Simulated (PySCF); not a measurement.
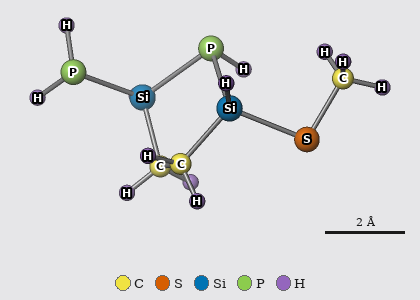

**Figure 1.** The structure as given in the input (ball-and-stick view, seen at a tilt).

**NMR shielding calculation of C3H12P2SSi2**

C3H12P2SSi2, SMILES CS[Si@@H]1CC[Si@@H](P)P1, computed with GIAO PBE0/pcSseg-1 NMR shielding, non-relativistic, gas phase (PySCF 2.14.0).

The geometry comes from this level: GFN2-xTB. Figures and captions count atoms from 1; the log counts them from 0 in places.

**Input file**
```
{"job": {"kind": "nmr", "xc": "PBE0", "basis": "pcSseg-1", "pop": false}, "charge": 0, "multiplicity": 1}
C      3.617057     0.671748     0.647982
S      2.765806    -0.322036    -0.612130
Si     0.914788    -0.651136     0.432656
C     -0.322468    -1.477838    -0.764744
C     -1.221907    -0.430743    -1.415836
Si    -1.854732     0.782597    -0.070388
P     -3.224050    -0.392420     1.266596
P     -0.009432     1.278260     1.126206
H      2.959599     1.468991     0.985310
H      3.895354     0.033749     1.480736
H      4.504246     1.086913     0.182101
H      1.191913    -1.480622     1.609543
H     -0.937477    -2.162112    -0.177883
H      0.187425    -2.070321    -1.523963
H     -0.651658     0.126010    -2.161163
H     -2.046352    -0.915498    -1.940504
H     -2.412199     2.004213    -0.673848
H     -3.602107     0.689073     2.038827
H     -4.319776    -0.261581     0.433678
H      0.529813     2.050195     0.115347
```

The first line tells a small driver script what to run in PySCF; the rest is the geometry in Å.

Machine: 1 CPU thread, shared host.

Command:
```bash
OMP_NUM_THREADS=1 python <driver script> task.json out
```

**The program's output**
```
coarse grid: 18824 points
cycle   1  E = -1780.5213557432  dE =  6.232e-01  |g| = 4.107e-01  |ddm| = 4.168e+00
cycle   2  E = -1780.5088902260  dE =  1.247e-02  |g| = 4.692e-01  |ddm| = 9.772e-01
cycle   3  E = -1780.5673129197  dE = -5.842e-02  |g| = 5.492e-02  |ddm| = 5.578e-01
cycle   4  E = -1780.5680303920  dE = -7.175e-04  |g| = 2.505e-02  |ddm| = 1.109e-01
cycle   5  E = -1780.5682018897  dE = -1.715e-04  |g| = 5.354e-03  |ddm| = 4.335e-02
cycle   6  E = -1780.5682095133  dE = -7.624e-06  |g| = 2.174e-03  |ddm| = 1.091e-02
final grid: 157544 points
cycle   7  E = -1780.6166051233  dE = -2.862e-05  |g| = 9.419e-03  |ddm| = 3.354e-02
cycle   8  E = -1780.6165904151  dE =  1.471e-05  |g| = 1.197e-02  |ddm| = 1.927e-02
cycle   9  E = -1780.6166273169  dE = -3.690e-05  |g| = 5.729e-04  |ddm| = 1.127e-02
cycle  10  E = -1780.6166273941  dE = -7.719e-08  |g| = 1.793e-04  |ddm| = 1.017e-03
cycle  11  E = -1780.6166274023  dE = -8.257e-09  |g| = 5.922e-05  |ddm| = 2.924e-04
cycle  12  E = -1780.6166274032  dE = -8.836e-10  |g| = 1.698e-05  |ddm| = 8.974e-05
```

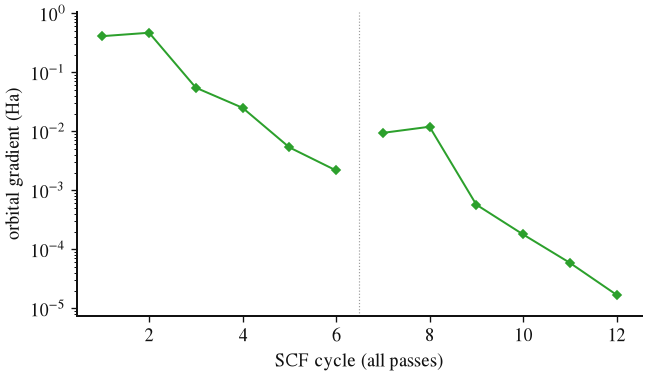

**Figure 2.** Convergence of the self-consistent field: orbital gradient against the SCF cycle. The dotted line marks the change from a coarse to the final integration grid. The first 6 cycles use a coarse grid, the final grid takes over at cycle 7, and the field converges after 12 cycles in all.

```
converged SCF energy = -1780.6166274032

GIAO shielding tensors (ppm)
atom      isotropic    diamagn.    paramagn.     s11        s22        s33       span
  0 C      172.340     251.457     -79.117    160.382    166.819    189.820     29.439
  1 S      676.740    1059.765    -383.025    596.432    648.910    784.878    188.446
  2 Si     319.979     879.982    -560.003    245.916    351.182    362.839    116.922
  3 C      174.951     254.539     -79.588    162.397    178.161    184.295     21.898
  4 C      169.640     253.379     -83.739    157.109    171.845    179.965     22.856
  5 Si     345.242     881.373    -536.132    269.751    367.868    398.106    128.355
  6 P      620.654     967.265    -346.611    537.378    617.903    706.681    169.303
  7 P      621.349     969.907    -348.558    508.724    632.891    722.433    213.708
  8 H       29.927      31.058      -1.131     22.523     32.023     35.235     12.712
  9 H       29.521      28.827       0.695     24.179     26.603     37.783     13.604
 10 H       29.594      28.177       1.418     23.627     26.233     38.924     15.297
 11 H       26.244      29.989      -3.745     22.244     24.512     31.977      9.733
 12 H       30.604      31.843      -1.239     25.253     28.859     37.700     12.447
 13 H       30.317      31.370      -1.053     24.734     28.274     37.942     13.208
 14 H       30.775      32.451      -1.677     25.982     28.585     37.756     11.774
 15 H       30.427      31.072      -0.645     25.292     27.574     38.417     13.125
 16 H       26.047      30.436      -4.390     22.273     23.616     32.251      9.978
 17 H       30.656      29.084       1.572     24.335     28.051     39.581     15.247
 18 H       30.532      28.953       1.579     24.530     27.177     39.888     15.357
 19 H       31.483      32.569      -1.086     25.389     28.377     40.684     15.296
```

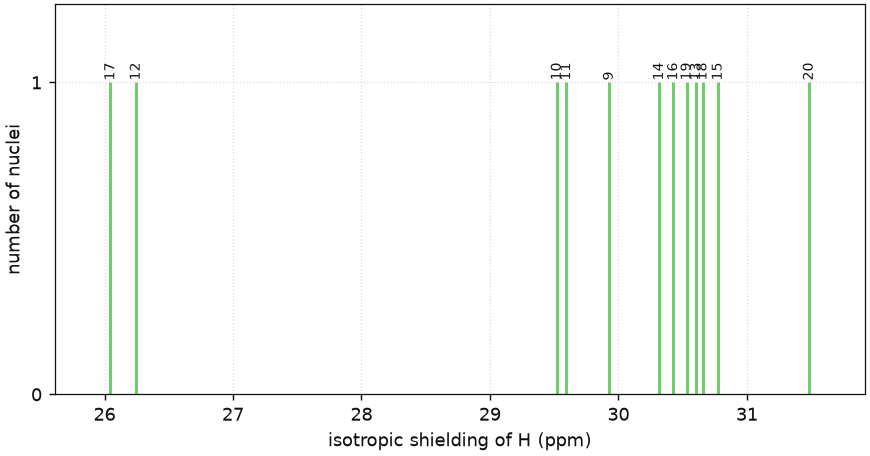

**Figure 3.** Isotropic shieldings of the hydrogen nuclei in this fixed geometry, labelled by atom number; shielding grows to the right, so chemical shift grows to the left. The least shielded is H17 (26.0 ppm), the most shielded H20 (31.5 ppm).

**Summary**

- outcome: converged
- total energy: −1780.616627 hartree
- HOMO: −6.74 eV
- LUMO: −0.62 eV
- dipole moment: 1.16 D
- isotropic shielding, C: 169.6 to 175.0 ppm
- isotropic shielding, S: 676.7 ppm
- isotropic shielding, Si: 320.0 to 345.2 ppm
- isotropic shielding, P: 620.7 to 621.3 ppm
- isotropic shielding, H: 26.0 to 31.5 ppm
- wall time: 86 s
- peak memory: 1.1 GiB

Hardware: one thread of Arm Neoverse N1. The machine was shared with other jobs.
